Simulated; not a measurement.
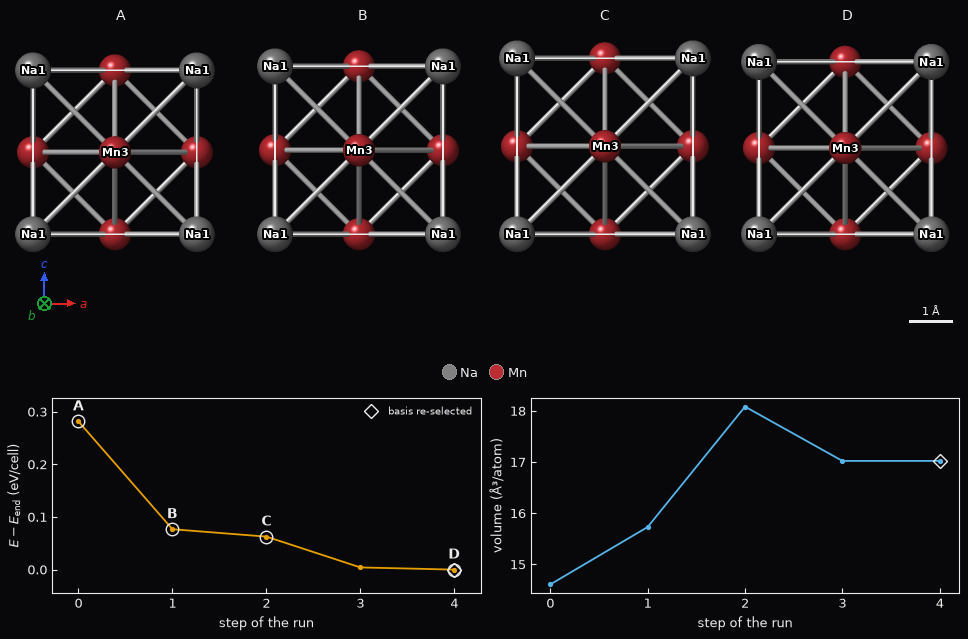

Frames of a relaxation of crystalline NaMn3 (built on the Cu3Au (L1_2)_221 type) (coarse preliminary run), marked on the history of the run. Style: ball-and-stick. Shown: the cell of the calculation, along the b axis.

Case: Cu3Au (L1_2) type (Pm-3m, No. 221).

Method: DFT PBE, scalar-relativistic, plane waves, PAW. Set-up: plane-wave cutoff 420 eV; k-point mesh 4 × 4 × 4; occupations gaussian; smearing width 0.1 eV; collinear spin; cell and atoms relaxed; force threshold 0.04 eV/Å; at most 70 steps.

What happens along the run?

Answer. After 3 accepted moves (4 points after the start) the energy has fallen by 0.282 eV per cell of the calculation. All forces vanish by symmetry, so only the cell relaxes. The pressure goes from 8.16 to −0.25 GPa. The SCF was repeated once at an unchanged geometry on a basis and grid sized afresh for the cell, which shifted the energy by 4.2 meV per cell of the calculation at most. No atom moves by more than 0.005 Å relative to the cell. The drawn cell changes as follows: a = b = c 3.881 → 4.084 Å (+5.2 %); the volume changes by +16.5 %. Among the contacts that change: Mn–Na 2.744 → 2.887 Å, Mn–Mn 2.744 → 2.887 Å. The space group stays Pm-3m (No. 221). From step 0 to 1: volume +7.7 %, energy −0.205 eV per cell of the calculation. From step 1 to 2: volume +15.0 %, energy −14.1 meV per cell of the calculation. From step 2 to 4: volume −5.9 %, energy −62.7 meV per cell of the calculation.

Limits of the set-up: the k-point mesh is coarse for a cell with partly filled bands.

Cost: the PBE cell relaxation behind this (4 atoms in its input) took 46 s (wall time) on one thread of Arm Neoverse N1, with a peak memory of 0.34 GiB. Launch command: `dft run input.yaml --threads 1 --pin off --max-ram 2560MiB --backend cpu --events-out ev --progress --plain --runs-dir out`. The host was shared, and the program was a development build.
